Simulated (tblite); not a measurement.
# CH5BCl2Si (SMILES C[SiH2]B(Cl)Cl) at GFN1-xTB (GBSA acetonitrile)

What is the energy change on altering one bond length of CH5BCl2Si at GFN1-xTB (GBSA acetonitrile)? The job is set up through an ASE script.

Program for the calculation: tblite 0.8.0.

6 further runs of the same task are left out: 6 set aside as unsound or not needed.

### 1 The system as given

CH5BCl2Si: 10 atoms, total charge 0, spin state singlet. As SMILES, `C[SiH2]B(Cl)Cl`. The shape is that of a GFN2-xTB optimisation.

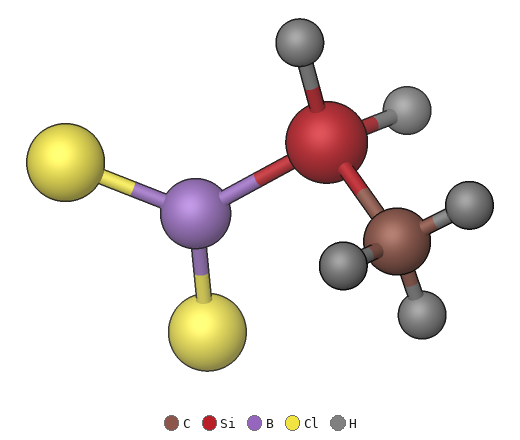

The structure, seen from a chosen angle (carbon brown, silicon red, boron purple, chlorine yellow, hydrogen grey).

### 2 The energy at GFN1-xTB (GBSA acetonitrile)

xtb_job.py reads:

```python
import json
import numpy as np
from ase import Atoms
from tblite.ase import TBLite
from ase.units import kJ, mol as mol_
from ase.units import Debye

atoms = Atoms(
    symbols=["C", "Si", "B", "Cl", "Cl", "H", "H", "H", "H", "H"],
    positions=[
        [-1.114800, -0.424870, 0.900900],
        [0.625170, 0.197760, 0.439970],
        [0.779620, 0.354310, -1.545180],
        [0.541440, -1.014910, -2.566930],
        [1.137090, 1.840040, -2.337340],
        [-1.312380, -1.392320, 0.448340],
        [-1.222730, -0.533850, 1.974880],
        [-1.885240, 0.260920, 0.559200],
        [0.856170, 1.473100, 1.132860],
        [1.595670, -0.760200, 0.993300],
    ],
)
start = atoms.get_positions()

atoms.calc = TBLite(method="GFN1-xTB", solvation=("gbsa", "acetonitrile"), verbosity=0)
print(f"Energy: {atoms.get_potential_energy() / (kJ / mol_):.6f} kJ/mol")
print(f"Dipole: {np.linalg.norm(atoms.get_dipole_moment()) / Debye:.4f} D")
for a, q in zip(atoms, atoms.get_charges()):
    print(f"{a.symbol}{a.index + 1} {q:+.4f}")
json.dump(dict(energy=atoms.get_potential_energy(), forces=atoms.get_forces().tolist(), dipole=atoms.get_dipole_moment().tolist(), charges=atoms.get_charges().tolist(),
               symbols=atoms.get_chemical_symbols(), start=start.tolist(), final=atoms.positions.tolist()), open("results.json", "w"))
```

On the command line:

```
$ python xtb_job.py
```

The log of the run:

```text
Energy: -43704.297116 kJ/mol
Dipole: 1.6388 D
C1 -0.2080
Si2 +0.1727
B3 +0.2874
Cl4 -0.1612
Cl5 -0.1592
H6 +0.0674
H7 +0.0740
H8 +0.0658
H9 -0.0696
H10 -0.0692
```

Run time: 0.24 s. Hardware: 1 thread of Intel Xeon Platinum 8259CL at 2.50GHz (Skylake/Cascade Lake), shared host.

### 3 The distorted shape at the same level

xtb_job.py reads:

```python
import json
import numpy as np
from ase import Atoms
from tblite.ase import TBLite
from ase.units import Hartree
from ase.units import Debye

molecule = Atoms(
    symbols=["C", "Si", "B", "Cl", "Cl", "H", "H", "H", "H", "H"],
    positions=[
        [-1.114800, -0.424870, 0.900900],
        [0.625170, 0.197760, 0.439970],
        [0.779620, 0.354310, -1.545180],
        [0.541440, -1.014910, -2.566930],
        [1.137090, 1.840040, -2.337340],
        [-1.312380, -1.392320, 0.448340],
        [-1.211898, -0.522913, 1.867096],
        [-1.885240, 0.260920, 0.559200],
        [0.856170, 1.473100, 1.132860],
        [1.595670, -0.760200, 0.993300],
    ],
)
start = molecule.get_positions()

molecule.calc = TBLite(method="GFN1-xTB", solvation=("gbsa", "acetonitrile"), verbosity=0)
print(f"Energy: {molecule.get_potential_energy() / Hartree:.6f} Eh")
print(f"Dipole: {np.linalg.norm(molecule.get_dipole_moment()) / Debye:.4f} D")
print("Charges:", np.round(molecule.get_charges(), 4))
json.dump(dict(energy=molecule.get_potential_energy(), forces=molecule.get_forces().tolist(), dipole=molecule.get_dipole_moment().tolist(), charges=molecule.get_charges().tolist(),
               symbols=molecule.get_chemical_symbols(), start=start.tolist(), final=molecule.positions.tolist()), open("results.json", "w"))
```

On the command line:

```
$ python xtb_job.py
```

The log of the run:

```text
Energy: -16.635579 Eh
Dipole: 1.6808 D
Charges: [-0.225   0.1751  0.2869 -0.1612 -0.1594  0.069   0.0853  0.0675 -0.0693
 -0.0689]
```

Wall time 0.22 s (1 thread of Intel Xeon Platinum 8259CL at 2.50GHz (Skylake/Cascade Lake), shared host).

### 4 Summary of results

At GFN1-xTB (GBSA acetonitrile):

| quantity | value |
| --- | --- |
| first shape: total energy | -16.64609 Eh |
| first shape: dipole moment | 1.64 D |
| first shape: largest force on an atom | 1.375 eV/Å |
| distorted shape: total energy | -16.63558 Eh |
| distorted shape: dipole moment | 1.68 D |
| distorted shape: largest force on an atom | 5.494 eV/Å |
| energy change with the C1–H7 bond shortened from 1.085 to 0.976 Å | 0.286 eV |

What this shows: With the C1–H7 bond shortened from 1.085 to 0.976 Å the energy rises by 0.29 eV (6.6 kcal/mol). The first shape isn't relaxed at this level, so the change isn't measured from a minimum. The largest force (first shape) is 1.37 eV/Å: the shape isn't a stationary point for this species at this level. Mulliken charges (first shape) run from -0.21 on C1 to +0.29 on B3.
